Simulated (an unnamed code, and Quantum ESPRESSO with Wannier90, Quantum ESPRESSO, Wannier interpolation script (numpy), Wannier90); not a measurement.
**1 ML V on Au(001), 1 substrate layers in the unnamed code and in Quantum ESPRESSO with Wannier90**

Aim: run one cell of 1 ML V on Au(001), 1 substrate layers through two programs and see how far the Hall conductivities agree.

Method: PBE, plane waves, spinors with spin–orbit coupling; Wannier interpolation on the unnamed code's states, and Quantum ESPRESSO with Wannier90.

## (1) Starting point

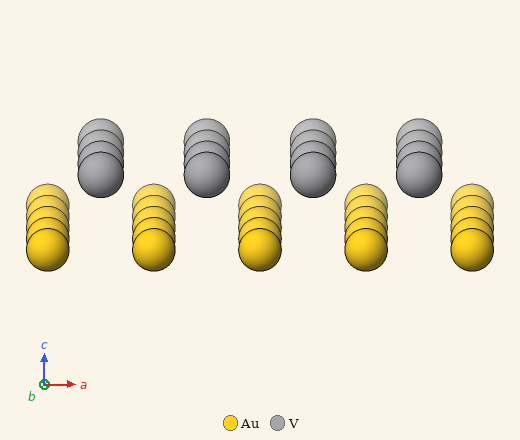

The cell as given, nearly edge on (gold yellow, vanadium grey). 4×4×1 cells are drawn. Some periodic images of atoms are drawn too.

The cell holds 2 atoms: 1 Au and 1 V. Its edges and angles: a = 2.878 Å, b = 2.878 Å, c = 15.892 Å, α = 90.0°, β = 90.0°, γ = 90.0°. pseudomorphic film on a typed substrate lattice, hard-sphere layer spacings, unrelaxed, 14 A of vacuum. Vacuum lies along c.

 

## (2) The state with spin–orbit coupling, the unnamed code

Without spin–orbit coupling the anomalous Hall conductivity of a collinear magnet vanishes, so the run uses two-component states. It also sets the energy scale for the windows of the Wannier step. With the coupling on, the direction of the moments lowers the symmetry and decides which components may be finite. A path through the zone is solved too, as a test for the model.

Starting order: parallel moments, majority spin along (0.00, 0.00, 1.00).

Contents of input.yaml:

```yaml
crystal:
  lattice:
    - [2.877925, 0.0, 0.0]
    - [0.0, 2.877925, 0.0]
    - [0.0, 0.0, 15.89246]
  atoms:
    - { symbol: Au, position: [0.0, 0.0, 0.44046] }
    - { symbol: V, position: [0.5, 0.5, 0.55954], spin: 1.5, spin_axis: [0.0, 0.0, 1.0] }
kpoints:
  mp_grid: { grid: [7, 7, 1] }
  band_path:
    path: [[0.0, 0.0, 0.0], [0.0, 0.5, 0.0], [0.5, 0.5, 0.0], [0.0, 0.0, 0.0]]
    npoints: 15
scf:
  occupations: { method: fermi_dirac, width: 0.05 }
  n_extra_bands: 22
  max_iter: 120
hamiltonian:
  xc: pbe
  pseudopotentials: { kind: nc_fr }
magnetization:
  noncollinear: true
  spin_orbit: true
basis:
  ecutwfc: 910.0
output:
  write_bands: true
  eigenvalues: true
checkpoint:
  write: ck
```

The run is started by

```
> dft run input.yaml --threads 2 --pin off --max-ram 6144MiB --backend cpu --events-out ev --progress --plain --runs-dir out
```

Numbers of over 12 decimals in the logs are rounded to 6 here.

Output:

```text
Warning: basis.ecutwfc = 910 eV is below the records' recommended 1142.878222 eV, and the density's cutoff is lower with it unless basis.ecutrho_ratio is high enough to keep the records' density cutoff: compare with a run at a higher cutoff
scf.n_extra_bands = 22 over 32 filled bands (N_el = 32.0): the run solves 54 bands
Engine: dft, aarch64-unknown-linux-gnu
Pseudopotentials: kind: nc_fr
[...]
k-point 0: bands = [... 28 lower, -1.0897, -1.0012, -0.3893, 0.2663, 1.5053, 1.5864, 1.6069, 2.0440, ... 18 higher]
  k-point 1: bands = [... 28 lower, -0.8415, -0.7959, 0.0413, 0.3247, 1.1019, 1.5913, 1.8016, 1.8741, ... 18 higher]
  k-point 2: bands = [... 28 lower, -0.6720, -0.2454, 0.4150, 0.9263, 1.3981, 1.5059, 1.6849, 2.1016, ... 18 higher]
  k-point 9: bands = [... 28 lower, 0.5008, 0.6964, 1.3168, 1.7481, 1.9614, 2.4241, 2.9635, 3.8985, ... 18 higher]
[key lines of the parts left out:]
SCF converged after 23 iterations
Magnetization: |M| = 3.1573 μB,  M = (-0.0000, -0.0000, +3.1573) μB
Free energy (F): -6025.483248 eV
Fermi energy:    1.219989 eV
```

It took 1.8 min on 2 threads of Arm Neoverse V2, shared host; peak memory 1.3 GiB.

Read from the output:

```yaml
fermi_energy: 1.220 eV
magnetization: 3.157 μB
```

The run ends ferromagnetic, in the typed pattern.

The cutoff lies under the one recommended for these potentials, to save time; total energies need not be converged at it.

## (3) Wannier functions

Hall sums need up to millions of k-points, far too many to solve directly. Wannier functions carry the Hamiltonian from a coarse mesh to any point. States in the frozen window are kept exactly on the mesh, and the wide outer window gives the s and p orbitals states to project on.

Trial orbitals: Au 6s, Au 6p, Au 5d, V 4s, V 4p and V 3d (36 spinor functions). The windows are counted from the Fermi energy of the run before: outer to 38.0 eV above it, frozen to 3.0 eV.

input.yaml, the sections that differ from step 2:

```yaml
kpoints:
  mp_grid: { grid: [7, 7, 1] }
checkpoint:
  read: ck
  post_process_only: true
output:
  wannier:
    kmesh: [5, 5, 1]
    projections:
      - { species: Au, l: s, shell: 6 }
      - { species: Au, l: p, shell: 6 }
      - { species: Au, l: d, shell: 5 }
      - { species: V, l: s, shell: 4 }
      - { species: V, l: p, shell: 4 }
      - { species: V, l: d, shell: 3 }
    seedname: w
    disentanglement:
      window: [-6.59, 39.22]
      frozen_window: [-6.59, 4.22]
      conv_tol: 1.0e-07
      mix: 0.5
    minimise: true
    conv_tol: 1.0e-05
    max_iter: 1500
    write_tb: true
    ahc: { kmesh: [15, 15, 1], sigma_tolerance_s_per_cm: 10.0 }
# crystal, scf, hamiltonian, magnetization, basis: as in step 2
```

Output:

```text
[...]
Au: the file doesn't list 6p, so it is added from the neutral free atom
V: the file doesn't list 4p, so it is added from the neutral free atom
[...]
Crystal: 2 atoms, lattice volume = 131.629 Å³
Basis set: ecut = 910 eV, 8111 PW (Γ)
Bands: 54, of which v1, the nominal top of the filled ones, is band 32 counted from 1 (31 counted from 0)
Symmetry: 4 space group operations + 4 with time reversal
[...]
WARN: <dir> 240 periodic images of 240 elements of H(R) lie 4.88e-4 to 1.95e-3 Å beyond their element's nearest image, near the 9.77e-4 Å window within which an element is shared among its images; whether they share it moves the interpolated H(k) by 2.5e-2 eV (Frobenius norm, root mean square over the Brillouin zone); at the model's own mesh points H(k) does not change
[key lines of the parts left out:]
Magnetization: |M| = 3.1573 μB,  M = (-0.0000, -0.0000, +3.1573) μB
Free energy (F): -6025.483248 eV
Fermi energy:    1.219989 eV
```

It took 6.9 min on 2 threads; peak memory 2.2 GiB.

This step gave:

| Quantity | Value |
| --- | --- |
| gauge-invariant spread | 29.57 Å² |
| total spread | 34.53 Å² |
| line searches of the spread | 71 |
| subspace iterations | 2103 |
| mean miss of frozen states between mesh points | 0.01325 eV |

The run warns that some states missed the solver's threshold; the test on the path below shows whether that reached the model.

## (4) Berry-phase sums

Now the model is summed over the zone. Several meshes show the convergence; the finer ones use the symmetry of the state to skip equivalent points.

A script picks the subspace from the projections, lowers the spread by a short descent, and takes spin and orbital operators from the orthonormalised projections. Pairs of states closer than 0.02 eV are damped in the spin and orbital sums (the key broadening serves the optics alone). Meshes are rounded to multiples of the Wannier mesh, and the results are averaged over the point group, which imposes its zeros and equalities. The tops of the windows are set anew from the energies on the Wannier mesh. The key l_leaves_out drops the listed p shells from the orbital operator. The cell holds 15.9 Å along the normal, vacuum included. Logs give S/cm of that cell; tables and results give the sheet's conductance, and components with a current or field along the normal have no meaning. The axis is that of the majority spin, which the programs print as a positive magnetization.

Contents of berry.in:

```
seed = w
model = projections
fermi_energy = 1.21999
temperature = 300
threads = 2
electrons = 16
moments = -0.000 -0.000 0.088  -0.000 -0.000 2.318
meshes = 55 55 1  120 120 1  180 180 1
reduce_mesh = true
outer_window = -6.59 38.98
frozen_window = -6.59 4.22
subspace_iterations = 15
spread_steps = 150
start = atomic
l_leaves_out = 2 5  # p shells of the metals
broadening = 0.1
plane = -0.5 -0.5 -0.0  1 0 0  0 1 0
plane_points = 61
node_window = 0.2
node_mesh = 14
tight_binding_limit = true
bands_file = bands.tsv
path = 0 0 0  0 0.5 0  0.5 0.5 0  0 0 0
check_window = 1.5
```

The run is started by

```
> python berry.py berry.in
```

Output:

```text
Wannier interpolation of Berry-phase quantities

 bands 183, functions 36, k-points 25 (5 5 1), neighbours 6
 states in the outer window: 143 to 166; frozen: 21 to 26
 subspace: Omega_I = 30.4649 A^2 after 15 iterations; least singular value of the projections 9.80e-02; spread descent 60 steps; share on the trial orbitals 0.9608
 total spread 42.4115 A^2
   n      centre (A)                     spread (A^2)
   1    0.0000    0.0000    7.6116     1.2905
   2    0.0000    0.0000    7.6325     1.2480
   3    0.0000    0.0000    5.8487     1.4990
   4    0.0000    0.0000    5.8629     1.3769
   5    0.0000    0.0000    6.5900     1.4939
   6    0.0000    0.0000    6.5968     1.4944
[...]
sums are averaged over 8 operations of the point group (4 with time reversal)
 Fermi level of the model for 16 electrons at 300 K: 1.2436 eV (+24 meV from the typed one)

 bands on the path within 1.5 eV of the Fermi level: miss against the run's own, r.m.s. 20.1 meV, largest 142 meV (701 levels)
 model ready after 8 s

 anomalous Hall conductivity at the Fermi level (S/cm)
   mesh            T = 0: yz          zx          xy    |  T: yz          zx          xy       seconds   points summed
   55   55    1          0.0         0.0        56.4  |         0.0         0.0        52.2       3.5      3025
  120  120    1          0.0         0.0       -86.7  |         0.0         0.0        56.9       2.7      2275
  180  180    1          0.0         0.0       -43.9  |         0.0         0.0        43.3       5.5      4750
 mesh 55 55 1: spin Hall z:xy x:yz y:zx     124.7       6.5     -70.6; orbital     893.0    -238.1      12.3; Nernst   0.000   0.000   1.878
 mesh 120 120 1: spin Hall z:xy x:yz y:zx     123.5       6.5     -67.5; orbital     889.2    -238.1      13.2; Nernst   0.000   0.000   1.560
 mesh 180 180 1: spin Hall z:xy x:yz y:zx     123.6       6.5     -67.4; orbital     889.4    -238.1      12.7; Nernst   0.000   0.000   1.593
 without the off-diagonal position elements, mesh 120 120 1, at T:         0.0         0.0        53.9
 largest part removed by the averaging on the shifted mesh 55 55 1 (noise of model and mesh): ahc 0, shc 6, ohc 19

 at the Fermi level, T = 300 K: states below 16.000, density of states 3.480 /eV a cell
 anomalous Nernst conductivity yz zx xy (A/(m K)):     0.000     0.000     1.593
 plasma energies xx yy zz (eV):    2.530    2.530    0.000
 spin moment of the model (muB):    0.000    0.000    3.142
 orbital moment about the atoms (muB):   0.0000   0.0000  -0.0153
 spin Hall conductivity ((hbar/e) S/cm); rows current, columns field
   x         0.0        0.0        0.0
             0.0        0.0        6.5
             0.0       67.4        0.0
   y         0.0        0.0       -6.5
             0.0        0.0        0.0
           -67.4        0.0        0.0
   z         0.0      123.6        0.0
          -123.6        0.0        0.0
             0.0        0.0        0.0
 orbital (atom-centred) Hall conductivity ((hbar/e) S/cm); rows current, columns field
   x         0.0        0.0        0.0
             0.0        0.0     -238.1
             0.0      -12.7        0.0
   y         0.0        0.0      238.1
             0.0        0.0        0.0
            12.7        0.0        0.0
   z         0.0      889.4        0.0
          -889.4        0.0        0.0
             0.0        0.0        0.0
 Berry curvature dipole D_ab:   0.0000  -0.0139   0.0000   0.0139   0.0000   0.0000   0.0000   0.0000   0.0000

[...]
curvature map on 61 x 61 points: largest |Omega| x y z (A^2)       23.0       23.0      360.2

 touching points of neighbouring bands within 0.2 eV: 0 found (1 s; the search isn't exhaustive)
    k (fractional)              lower band  E-EF (eV)  Chern number

 done after 25 s
```

Wall time 26 s (2 threads); peak memory 0.42 GiB.

Counting electrons on the dense mesh moves the Fermi energy by +24 meV from the typed one; the mesh and smearing of the self-consistent run and the miss of the model all enter. All sums of the script use the moved value.

The model follows the run's bands within 1.5 eV of the Fermi energy to 20 meV r.m.s. and 142 meV at worst, inside the 50 and 400 meV that were set as limits.

On the meshes from coarse to fine the Hall conductance at 300 K reads 0.214, 0.234 and 0.178 e²/h. The last step changes it by about 31 %, so the sum is not converged.

On the meshes from coarse to fine the spin Hall component z:xy at 300 K reads 0.512, 0.507 and 0.507 (hbar/e) e²/h. The last step changes it by under 1 %, so at the Fermi energy the sum has settled for this model.

T = 300 K, mesh [180, 180, 1]. Anomalous Hall conductivity, xy against shift of the Fermi energy, zero at the neutral filling:

```
shift of the Fermi energy (eV)  anomalous Hall conductivity, xy (e²/h)
                         -1.50                                   0.457
                         -1.25                                   -1.49
                         -1.00                                   -1.67
                         -0.75                                   -1.54
                         -0.50                                   0.197
                         -0.25                                  -0.608
                          0.00                                   0.178
                          0.25                                   -3.33
                          0.50                                  -0.701
                          0.75                                   0.468
                          1.00                                   0.508
                          1.25                                   0.356
                          1.50                                   -0.38
```

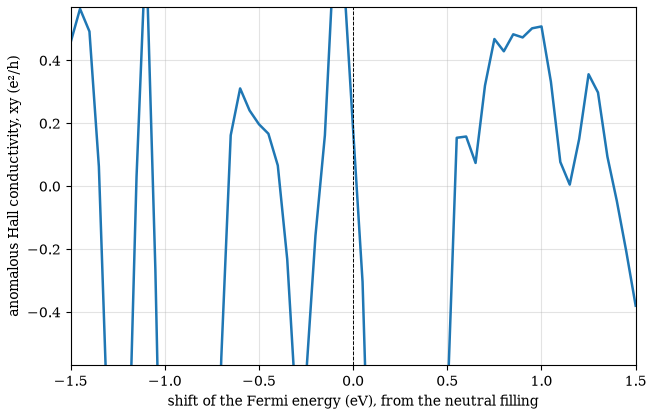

Anomalous Hall conductivity, xy against shift of the Fermi energy.

T = 300 K, mesh [180, 180, 1]. The spin Hall conductivity, z:xy by shift of the Fermi energy, zero at the neutral filling:

```
shift of the Fermi energy (eV)  spin Hall conductivity, z:xy ((hbar/e) e²/h)
                         -1.50                                         0.242
                         -1.25                                         0.786
                         -1.00                                          1.13
                         -0.75                                         0.352
                         -0.50                                         0.311
                         -0.25                                          1.39
                          0.00                                         0.507
                          0.25                                          1.58
                          0.50                                         0.306
                          0.75                                         0.483
                          1.00                                         0.452
                          1.25                                        -0.424
                          1.50                                        -0.144
```

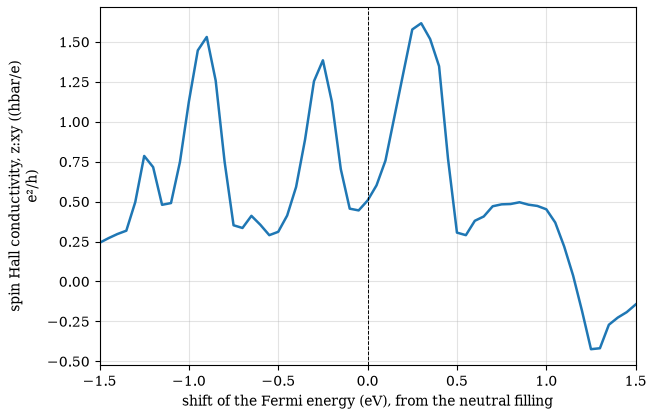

Spin Hall conductivity, z:xy against shift of the Fermi energy.

## (5) SCF on spinors, Quantum ESPRESSO

The second program starts from the same cell and the same pattern of moments (typed as fractions of the valence charge, somewhat larger).

Starting order: parallel moments, majority spin along (0.00, 0.00, 1.00).

Contents of scf.in:

```
&control
  calculation = 'scf', prefix = 'w', outdir = './tmp', pseudo_dir = './pseudo'
/
&system
  ibrav = 0, nat = 2, ntyp = 2
  ecutwfc = 71
  occupations = 'smearing', smearing = 'fd', degauss = 0.003675
  nbnd = 55
  noncolin = .true., lspinorb = .true.
  starting_magnetization(2) = 0.173, angle1(2) = 0.0000, angle2(2) = 0.0000
/
&electrons
  conv_thr = 1e-09, mixing_beta = 0.4, mixing_mode = 'plain', electron_maxstep = 100
/
CELL_PARAMETERS angstrom
 2.87792500 0.00000000 0.00000000
 0.00000000 2.87792500 0.00000000
 0.00000000 0.00000000 15.89246000
ATOMIC_SPECIES
 Au 1.0 Au.upf
 V 1.0 V.upf
ATOMIC_POSITIONS crystal
 Au 0.00000000 0.00000000 0.44046000
 V 0.50000000 0.50000000 0.55954000
K_POINTS automatic
 7 7 1 0 0 0
```

The run is started by

```
> OMP_NUM_THREADS=1 mpirun -n 2 pw.x -nk 2 -in scf.in > scf.out
```

Output:

```text
[excerpt: banner, timings and solver notes left out]
Program PWSCF v.7.5 starts
     bravais-lattice index     =            0
     lattice parameter (alat)  =       5.4385  a.u.
     unit-cell volume          =     888.2734 (a.u.)^3
     number of atoms/cell      =            2
     number of atomic types    =            2
     number of electrons       =        32.00
     number of Kohn-Sham states=           55
[...]
Called by *egterg:
     Called by h_psi:
     General routines
     Parallel routines
=------------------------------------------------------------------------------=
   JOB DONE.
=------------------------------------------------------------------------------=
=------------------------------------------------------------------------------=
   JOB DONE.
=------------------------------------------------------------------------------=
[key lines of the parts left out:]
total magnetization       =     0.00     0.00     3.16 Bohr mag/cell
!    total energy              =    -442.86697661 Ry
the Fermi energy is     1.2199 ev
convergence has been achieved in  18 iterations
```

This step gave:

```
Fermi energy           : 1.220 eV
magnetization          : 0, 0, 3.16 μB
absolute magnetization : 3.2 μB
```

The run ends ferromagnetic, in the typed pattern.

## (6) States on the Wannier mesh

This interface needs every point of a uniform mesh, without symmetry, and many empty states for the outer window.

Contents of nscf.in:

```
&control
  calculation = 'nscf', prefix = 'w', outdir = './tmp', pseudo_dir = './pseudo', verbosity = 'low'
/
&system
  ibrav = 0, nat = 2, ntyp = 2
  ecutwfc = 71
  occupations = 'smearing', smearing = 'fd', degauss = 0.003675
  nbnd = 176
  noncolin = .true., lspinorb = .true.
  starting_magnetization(2) = 0.173, angle1(2) = 0.0000, angle2(2) = 0.0000
  nosym = .true., noinv = .true.
/
&electrons
  conv_thr = 1e-09, mixing_beta = 0.4, mixing_mode = 'plain', electron_maxstep = 100, diago_full_acc = .true.
/
CELL_PARAMETERS angstrom
 2.87792500 0.00000000 0.00000000
 0.00000000 2.87792500 0.00000000
 0.00000000 0.00000000 15.89246000
ATOMIC_SPECIES
 Au 1.0 Au.upf
 V 1.0 V.upf
ATOMIC_POSITIONS crystal
 Au 0.00000000 0.00000000 0.44046000
 V 0.50000000 0.50000000 0.55954000
K_POINTS crystal
25
 0.0000000000 0.0000000000 0.0000000000 0.04000000
 0.0000000000 0.2000000000 0.0000000000 0.04000000
 0.0000000000 0.4000000000 0.0000000000 0.04000000
 ... (the rest of the uniform mesh)
```

The run is started by

```
> OMP_NUM_THREADS=1 mpirun -n 2 pw.x -nk 2 -in nscf.in > nscf.out
```

Output:

```text
[excerpt: banner, timings and solver notes left out]
[banner, memory and clock lines left out]
     bravais-lattice index     =            0
     lattice parameter (alat)  =       5.4385  a.u.
     unit-cell volume          =     888.2734 (a.u.)^3
     number of atoms/cell      =            2
     number of atomic types    =            2
     number of electrons       =        32.00
     number of Kohn-Sham states=          176
     kinetic-energy cutoff     =      71.0000  Ry
     charge density cutoff     =     284.0000  Ry
[...]
32.1775  32.2378  32.3517  32.3760  32.6570  32.8655  32.9394  33.0720
    33.1565  33.3096  33.3536  33.6975  33.8295  33.8728  33.9595  34.0821
    34.4377  34.4790  34.6428  34.8186  34.8488  34.9249  35.0833  35.2153
    35.3221  35.6998  35.7735  36.0630  36.1164  36.2100  36.3867  36.5237
    36.7401  37.0208  37.1166  37.4729  37.5851  38.0523  38.2942  38.4277
     the Fermi energy is     1.2675 ev
     (compare with:     1.2199 eV, computed in scf)
     XML data file, pseudopotentials, collected wavefunctions
```

(Part 1 of 2 ends here.)

[Logs and program files are shortened in this print: banners, set-up blocks, solver, clock and traceback lines can be left out without a mark of their own.]

[Logs are printed without paths, hosts, clocks, repeated set-up lines and the standing remarks that a program may print on its own settings, such as how far it seeks lower states.]

[Hosts, paths, dates, database ids (printed as entryN), source tags and the programs' standing remarks are cut or masked in the printed files.]

[Where a cell is said to come from a database of computed structures, the database is the Materials Project.]

[Lattice constants of own cells that a recipe calls measured were typed without a cited source.]
